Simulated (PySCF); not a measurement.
## Electronic structure of C₅H₈AgNSi (SMILES [SiH3][Ag]<-[n]1ccccc1) in real space

Input

```
{"job": {"kind": "uv", "xc": "CAM-B3LYP", "basis": "def2-SVPD", "ip": true, "nstates": 10}, "charge": 0, "multiplicity": 1}
Ag     0.024213     0.007022    -1.916343
N      0.012967    -0.007966     0.323688
C     -1.094859     0.319810     0.996636
C     -1.155583     0.318970     2.386343
C     -0.016513    -0.037175     3.103511
C      1.137512    -0.378399     2.403085
C      1.106491    -0.350173     1.012734
H     -1.966415     0.593980     0.395921
H     -2.082919     0.594238     2.890874
H     -0.028004    -0.048590     4.196007
H      2.054225    -0.664559     2.921509
H      1.990984    -0.611328     0.425199
Si     0.000310     0.048919    -4.306919
H      1.311948     0.454000    -4.927223
H     -1.004862     1.004405    -4.894668
H     -0.323836    -1.277084    -4.943944
```

Launched as:

```sh
OMP_NUM_THREADS=1 python probes_run.py task.json out
```

Geometry: PBE0-D3(BJ)/def2-SVP; core potentials replace the inner electrons of Ag.

Theory: CAM-B3LYP/def2-SVPD, SCF density, gas phase, scalar-relativistic core potentials on the heavy atoms in PySCF.

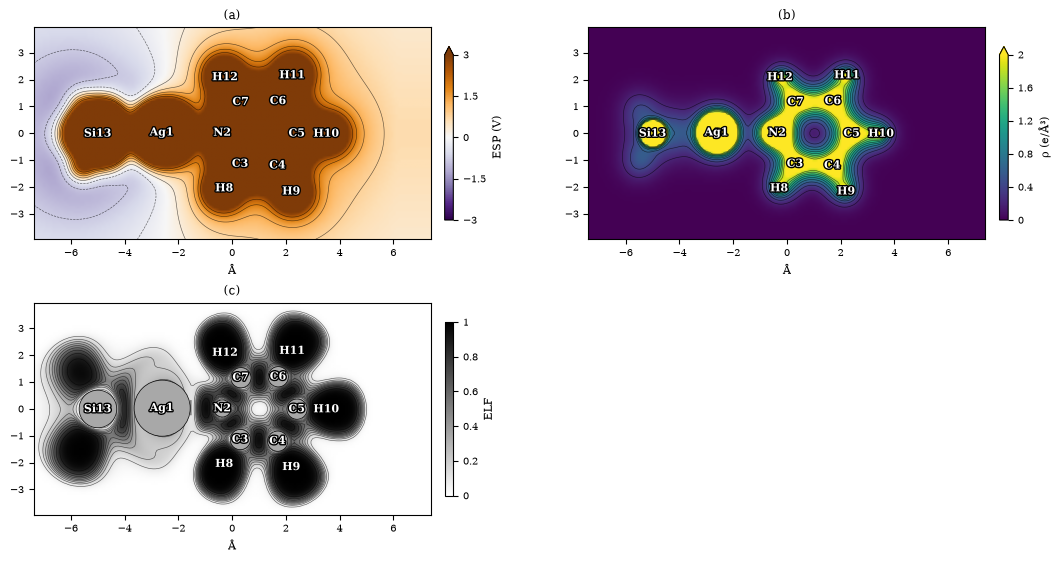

Figure 1. (a) molecular electrostatic potential; (b) electron density; (c) electron localisation function on the plane of atoms C5, C6 and H11. Grey discs cover the atomic cores in the ELF map.

**Interpret the plot.**

Atoms in the plane: Ag, N, C, H and Si. C–N (1.34 Å): the density is about 2.5 e/Å³ at the midpoint; the ELF peaks at about 0.90 between the atoms: a covalent bond. C–C (1.39 Å): ρ at the midpoint is about 2.1 e/Å³; the ELF peaks at about 0.95 between the atoms; localised, covalent bonding. Ag–N (2.24 Å): ρ is about 0.45 e/Å³ halfway; the ELF peaks at about 0.95 in the valence shell of N, 0.6 Å from its nucleus, and is about 0.10 at the midpoint. Si–Ag (2.39 Å): ρ at the midpoint is about 0.57 e/Å³; the ELF peaks at about 0.85 between the atoms. C–H (1.09 Å): ρ is about 2 e/Å³ halfway; the ELF climbs to about 1 towards the hydrogen, as it does in any bond to H: an ordinary covalent bond to hydrogen. In this plane, outside the dense part of the molecule, the potential is most negative (−1.2 V) near H15, which lies off the plane.

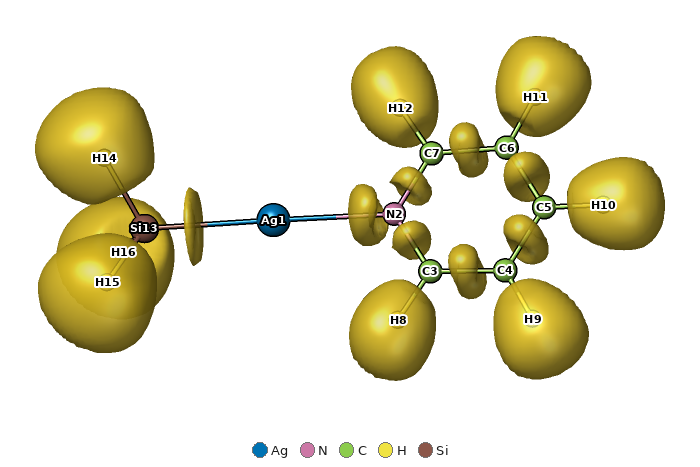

Figure 2. Isosurface of the ELF at 0.8 (yellow), seen at a tilt. Core shells and regions of very low density are left out.

**Identify the bonds, lone pairs and shells in this picture.**

The surface consists of one region between bonded Ag–Si atoms (shared pairs), four regions between bonded C–C atoms (shared pairs), two regions between bonded C–N atoms (shared pairs), eight regions around hydrogen nuclei and one lobe of the valence shell of N pointing towards Ag.

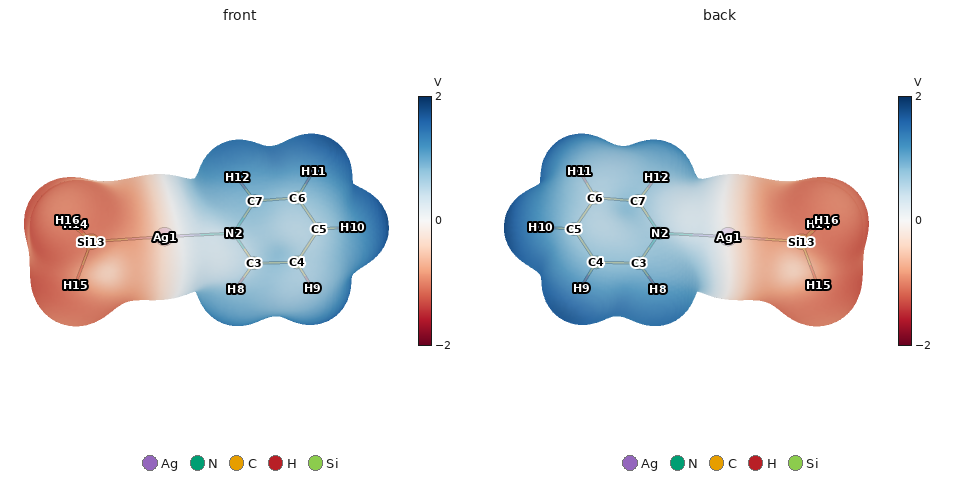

Figure 3. The molecular electrostatic potential painted on the density surface at 0.002 e/bohr³, seen from the front and from behind; red is negative and blue positive.

**Which sites attract a positive test charge, and which a negative one?**

A positive charge is drawn to the negative regions and a negative charge to the positive ones. The most negative region (about −1.2 V, or −28 kcal/mol for a unit charge) lies over H14, H15 and H16, the most positive (about +1.7 V, or +39 kcal/mol for a unit charge) over H9, H10 and H11.

The TDDFT CAM-B3LYP/def2-SVPD run behind this (16 atoms in its input) needed 3.5 min of wall time on one thread of Arm Neoverse V1, with a peak memory of 1.5 GiB. The host was shared with other jobs, which can slow a run.
